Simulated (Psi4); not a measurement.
**Run report: CH$_{4}$F$_{3}$NSi, single-point calculation**

The run: single-point calculation of CH$_{4}$F$_{3}$NSi, SMILES CN[Si](F)(F)F. Method and program: wB97X-D/6-311+G**, RKS (Psi4 1.11).

The geometry comes from this level: PBE0-D4/def2-TZVP.

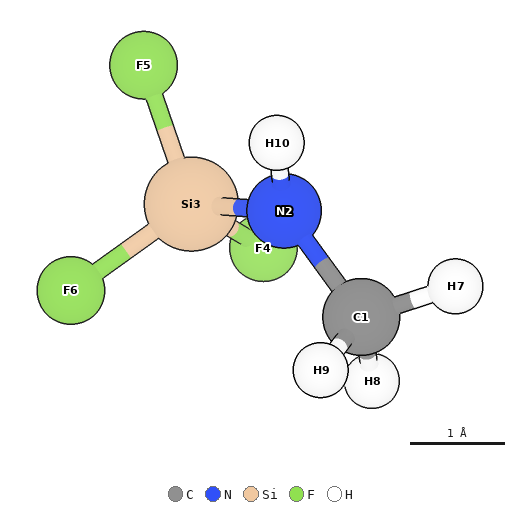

Fig. 1: The input geometry (ball-and-stick view, seen at a tilt; atoms are numbered from 1 in the order of the input). Bond lengths as drawn: C–H 1.09 Å, C–N 1.45 Å, F–Si 1.58 Å, H–N 1.01 Å and N–Si 1.67 Å.

## The input (job.dat)
```
memory 1.6 GB

molecule mol {
  C      0.192100    -1.054000     0.940300
  N      0.609500     0.071900     0.126100
  Si    -0.361500     0.924500    -0.931300
  F     -1.157900    -0.049900    -1.881500
  F      0.542600     1.889500    -1.787100
  F     -1.475500     1.819700    -0.258100
  H      0.924800    -1.863500     0.893300
  H     -0.751400    -1.452800     0.563600
  H      0.041900    -0.779100     1.989000
  H      1.518500     0.442600     0.348500
  symmetry c1
}

set globals {
  basis       6-311+G**
  scf_type    df
  level_shift 0.5
}

e_tot, wfn = energy("wb97x-d", return_wfn=True)
print_variables()
```

Command:
```bash
psi4 -i job.dat -o job.out -n 1
```

## What the program printed
```
Psi4 1.11 release

   => Loading Basis Set <=

    Name: 6-311+G**
    Role: ORBITAL
    Keyword: BASIS

   => WB97X-D: Empirical Dispersion <=

    Chai and Head-Gordon Dispersion Correction

        s6 =       1.000000

         ---------------------------------------------------------
                                   SCF
                              RKS Reference
                        1 Threads,   1525 MiB Core
         ---------------------------------------------------------

  ==> Geometry <==

    Molecular point group: c1
    Full point group: C1

    Geometry (in Angstrom), charge = 0, multiplicity = 1:

       Center              X                  Y                   Z               Mass
    ------------   -----------------  -----------------  -----------------  -----------------
         C            0.515978009843    -1.750160268746     1.668801911177    12.000000000000
         N            0.933378009843    -0.624260268746     0.854601911177    14.003074004430
         SI          -0.037621990157     0.228339731254    -0.202798088823    27.976926534650
         F           -0.834021990157    -0.746060268746    -1.152998088823    18.998403162730
         F            0.866478009843     1.193339731254    -1.058598088823    18.998403162730
         F           -1.151621990157     1.123539731254     0.470401911177    18.998403162730
         H            1.248678009843    -2.559660268746     1.621801911177     1.007825032230
         H           -0.427521990157    -2.148960268746     1.292101911177     1.007825032230
         H            0.365778009843    -1.475260268746     2.717501911177     1.007825032230
         H            1.842378009843    -0.253560268746     1.077001911177     1.007825032230

  Running in c1 symmetry.

  Rotational constants: A =      0.13090  B =      0.07261  C =      0.07010 [cm^-1]
  Rotational constants: A =   3924.30257  B =   2176.79419  C =   2101.57523 [MHz]
  Nuclear repulsion =  347.144511904922240

  Charge       = 0
  Multiplicity = 1
  Electrons    = 58
  Nalpha       = 29
  Nbeta        = 29

  ==> Algorithm <==

  SCF Algorithm Type is DF.
  DIIS enabled.
  MOM disabled.
  Fractional occupation disabled.
  Guess Type is SAD.
  Energy threshold   = 1.00e-06
  Density threshold  = 1.00e-06
  Integral threshold = 1.00e-12

  ==> Primary Basis <==

  Basis Set: 6-311+G**
    Blend: 6-311+G**
    Number of shells: 80
    Number of basis functions: 164
    Number of Cartesian functions: 170
    Spherical Harmonics?: true
    Max angular momentum: 2

  ==> DFT Potential <==

   => LibXC <=

    Version 7.1.2

   => Composite Functional: WB97X-D <=

    wB97X-D Hyb-GGA Exchange-Correlation Functional

    Deriv               =              1
    GGA                 =           TRUE
    Meta                =          FALSE

    Exchange Hybrid     =           TRUE
    MP2 Hybrid          =          FALSE

   => Exchange-Correlation Functionals <=

    1.0000   wB97X-D range-separated functional

   => Exact (HF) Exchange <=

    0.7780            HF,LR [omega = 0.2000]
    0.2220               HF

   => LibXC Density Thresholds  <==

    XC_HYB_GGA_XC_WB97X_D:  1.00E-14

   => Molecular Quadrature <=

    Radial Scheme          =       TREUTLER
    Pruning Scheme         =           NONE
    Nuclear Scheme         =       TREUTLER

    Blocking Scheme        =         OCTREE
    BS radius alpha        =              1
    Pruning alpha          =              1
    Radial Points          =             75
    Spherical Points       =            302
    Total Points           =         216276
    Total Blocks           =           1655
    Max Points             =            256
    Max Functions          =            155
    Weights Tolerance      =       1.00E-15

   => Loading Basis Set <=

    Name: (6-311+G** AUX)
    Role: JKFIT
    Keyword: DF_BASIS_SCF

  ==> Integral Setup <==

  DFHelper Memory: AOs need 0.455 GiB; user supplied 0.455 GiB.
  SCF_SUBTYPE=INCORE selected. In-core MEM_DF algorithm will be used.
  Using in-core AOs.

  ==> MemDFJK: Density-Fitted J/K Matrices <==

    J tasked:                   Yes
    K tasked:                   Yes
    wK tasked:                  Yes
    Omega:                2.000E-01
    Memory [MiB]:               465
    Algorithm:                 Core
    Schwarz Cutoff:           1E-12
    Mask sparsity (%):       5.8596
    Fitting Condition:        1E-10

   => Auxiliary Basis Set <=

  Basis Set: (6-311+G** AUX)
    Blend: HEAVY-AUG-CC-PVTZ-JKFIT
    Number of shells: 232
    Number of basis functions: 786
    Number of Cartesian functions: 975
    Spherical Harmonics?: true
    Max angular momentum: 4

  Cached 50.0% of DFT collocation blocks in 0.358 [GiB].

  Minimum eigenvalue in the overlap matrix is 5.8742960427E-04.
  Reciprocal condition number of the overlap matrix is 6.3265660524E-05.
    Using symmetric orthogonalization.

  ==> Pre-Iterations <==

  SCF Guess: Superposition of Atomic Densities via on-the-fly atomic UHF (no occupation information).

   -------------------------
    Irrep   Nso     Nmo
   -------------------------
     A        164     164
   -------------------------
    Total     164     164
   -------------------------

  ==> Iterations <==

                           Total Energy        Delta E     RMS |[F,P]|

   @DF-RKS iter SAD:  -683.72817835462808   -6.83728e+02   0.00000e+00
   @DF-RKS iter   1:  -684.20694081287695   -4.78762e-01   5.70467e-03 DIIS/ADIIS
   @DF-RKS iter   2:  -684.23778360125630   -3.08428e-02   5.60939e-03 DIIS/ADIIS
   @DF-RKS iter   3:  -684.51802910419417   -2.80246e-01   3.88547e-04 DIIS/ADIIS
   @DF-RKS iter   4:  -684.51914631322336   -1.11721e-03   1.05409e-04 DIIS/ADIIS
   @DF-RKS iter   5:  -684.51927810606423   -1.31793e-04   3.88954e-05 DIIS
   @DF-RKS iter   6:  -684.51929628148469   -1.81754e-05   7.85375e-06 DIIS
   @DF-RKS iter   7:  -684.51929686520691   -5.83722e-07   3.88608e-06 DIIS
   @DF-RKS iter   8:  -684.51929700517985   -1.39973e-07   7.98583e-07 DIIS
  Energy and wave function converged.

  ==> Post-Iterations <==

   Electrons on quadrature grid:
      Ntotal   =   58.0000019446 ; deviation = 1.945e-06

    Orbital Energies [Eh]
    ---------------------

    Doubly Occupied:

       1A    -66.367084     2A    -24.821291     3A    -24.818124
       4A    -24.814399     5A    -14.447632     6A    -10.331092
       7A     -5.494240     8A     -3.840896     9A     -3.839627
      10A     -3.837080    11A     -1.339824    12A     -1.313393
      13A     -1.307018    14A     -1.014042    15A     -0.796388
      16A     -0.689128    17A     -0.628975    18A     -0.612208
      19A     -0.610956    20A     -0.580696    21A     -0.558907
      22A     -0.558203    23A     -0.543734    24A     -0.536389
      25A     -0.529233    26A     -0.523807    27A     -0.514036
      28A     -0.478617    29A     -0.361874

    Virtual:

      30A      0.047529    31A      0.068199    32A      0.073968
      33A      0.082120    34A      0.102497    35A      0.107794
      36A      0.118687    37A      0.147542    38A      0.160600
      39A      0.175408    40A      0.181533    41A      0.189034
      42A      0.205408    43A      0.212217    44A      0.231756
      45A      0.244814    46A      0.266968    47A      0.276707
      48A      0.290080    49A      0.302144    50A      0.313782
      51A      0.325736    52A      0.340990    53A      0.365508
      54A      0.377367    55A      0.384643    56A      0.392775
      57A      0.395861    58A      0.401803    59A      0.429112
      60A      0.452609    61A      0.469421    62A      0.481737
      63A      0.484120    64A      0.498979    65A      0.520728
      66A      0.547091    67A      0.573988    68A      0.597388
      69A      0.623072    70A      0.673107    71A      0.692968
      72A      0.705323    73A      0.724790    74A      0.752842
      75A      0.795943    76A      0.894042    77A      0.911440
      78A      0.953617    79A      1.033127    80A      1.044307
      81A      1.058517    82A      1.069297    83A      1.132953
      84A      1.267640    85A      1.286245    86A      1.317702
      87A      1.341064    88A      1.387886    89A      1.398265
      90A      1.402129    91A      1.420774    92A      1.429556
      93A      1.463206    94A      1.492782    95A      1.526484
      96A      1.536450    97A      1.539300    98A      1.547088
      99A      1.573567   100A      1.622696   101A      1.647948
     102A      1.725919   103A      1.736135   104A      1.803203
     105A      1.903408   106A      2.003800   107A      2.047322
     108A      2.128456   109A      2.142136   110A      2.150934
     111A      2.160387   112A      2.289499   113A      2.395740
     114A      2.455730   115A      2.484569   116A      2.559522
     117A      2.589282   118A      2.614495   119A      2.650105
     120A      2.750662   121A      2.773859   122A      2.867470
     123A      2.984087   124A      3.158312   125A      3.591676
     126A      3.815182   127A      3.823081   128A      3.845142
     129A      3.846313   130A      3.848317   131A      3.859380
     132A      3.863952   133A      3.866624   134A      3.869448
     135A      3.883186   136A      3.903971   137A      3.978714
     138A      3.984865   139A      4.018725   140A      4.024284
     141A      4.078894   142A      4.352099   143A      4.359930
     144A      4.483880   145A      4.900598   146A      5.909840
     147A      6.379110   148A      6.382979   149A      6.425024
     150A      6.428607   151A      6.434131   152A      6.474683
     153A      6.515919   154A      6.522117   155A      6.525174
     156A     11.550169   157A     11.577834   158A     11.604017
     159A     24.034246   160A     35.650238   161A     66.928273
     162A     66.936573   163A     66.946872   164A    141.414022

    Final Occupation by Irrep:
              A
    DOCC [    29 ]
    NA   [    29 ]
    NB   [    29 ]

  @DF-RKS Final Energy:  -684.51929700517985

   => Energetics <=

    Nuclear Repulsion Energy =            347.1445119049222399
    One-Electron Energy =               -1638.8500319969186876
    Two-Electron Energy =                 654.3537887042152761
    DFT Exchange-Correlation Energy =     -47.1639917582241921
    Empirical Dispersion Energy =          -0.0035738591745044
    VV10 Nonlocal Energy =                  0.0000000000000000
    Total Energy =                       -684.5192970051798511

Computation Completed

Properties will be evaluated at   0.000000,   0.000000,   0.000000 [a0]

Properties computed using the SCF density matrix

 Multipole Moments:

 ------------------------------------------------------------------------------------
     Multipole            Electronic (a.u.)      Nuclear  (a.u.)        Total (a.u.)
 ------------------------------------------------------------------------------------

 L = 1.  Multiply by 2.5417464519 to convert [e a0] to [Debye]
 Dipole X            :         -3.2222172            3.8921264            0.6699092
 Dipole Y            :          6.8851528           -7.5099523           -0.6247994
 Dipole Z            :         -7.0400275            7.9245870            0.8845595
 Magnitude           :                                                    1.2734199

 ------------------------------------------------------------------------------------

	total time  =          9 seconds =       0.15 minutes

  Variable Map:
  ----------------------------------------------------------------------------
  "CURRENT ENERGY"                       =>    -684.519297005180
  "CURRENT REFERENCE ENERGY"             =>    -684.519297005180
  "DD SOLVATION ENERGY"                  =>       0.000000000000
  "DFT FUNCTIONAL TOTAL ENERGY"          =>    -684.515723146005
  "DFT TOTAL ENERGY"                     =>    -684.519297005180
  "DFT VV10 ENERGY"                      =>       0.000000000000
  "DFT XC ENERGY"                        =>     -47.163991758224
  "DISPERSION CORRECTION ENERGY"         =>      -0.003573859175
  "GRID ELECTRONS ALPHA"                 =>      29.000000972320
  "GRID ELECTRONS BETA"                  =>      29.000000972320
  "GRID ELECTRONS TOTAL"                 =>      58.000001944639
  "NUCLEAR REPULSION ENERGY"             =>     347.144511904922
  "ONE-ELECTRON ENERGY"                  =>   -1638.850031996919
  "PCM POLARIZATION ENERGY"              =>       0.000000000000
  "PE ENERGY"                            =>       0.000000000000
  "SCF ITERATION ENERGY"                 =>    -684.519297005180
  "SCF ITERATIONS"                       =>       8.000000000000
  "SCF TOTAL ENERGY"                     =>    -684.519297005180
  "TWO-ELECTRON ENERGY"                  =>     654.353788704215
  "WB97X-D DISPERSION CORRECTION ENERGY" =>      -0.003573859175
  "XC GRID RADIAL POINTS"                =>      75.000000000000
  "XC GRID SPHERICAL POINTS"             =>     302.000000000000
  "XC GRID TOTAL POINTS"                 =>  216276.000000000000

  Array Variable Map:
  ----------------------------------------------------------------------------
  "CURRENT DIPOLE"                       =>       0.669909207048 ... 0.884559485259 1 by 3
  "SCF DIPOLE"                           =>       0.669909207048 ... 0.884559485259 1 by 3
  "SCF TOTAL ENERGIES"                   =>    -683.728178354628 ... -684.519297005180 1 by 9

    Psi4 run time: 0:00:09.69
```

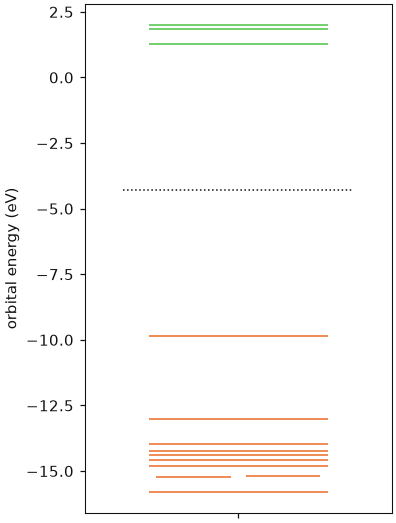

Fig. 2: Orbital energies near the frontier; the dotted line parts filled from empty levels, and levels within 0.02 eV of each other stand side by side. Highest filled −9.85 eV, lowest empty 1.29 eV, 11.14 eV apart.

## Key numbers

| quantity | value |
| --- | --- |
| outcome | converged |
| total energy | −684.519297 hartree |
| dispersion energy | −0.003574 hartree |
| basis functions | 164 |
| HOMO | −9.85 eV |
| LUMO | 1.29 eV |
| dipole moment | 3.24 D |
| hardware | 1 thread of Intel Xeon (Granite Rapids), 12 GiB of memory available, shared host |
| wall time | 11 s |
| peak memory | 1.1 GiB |
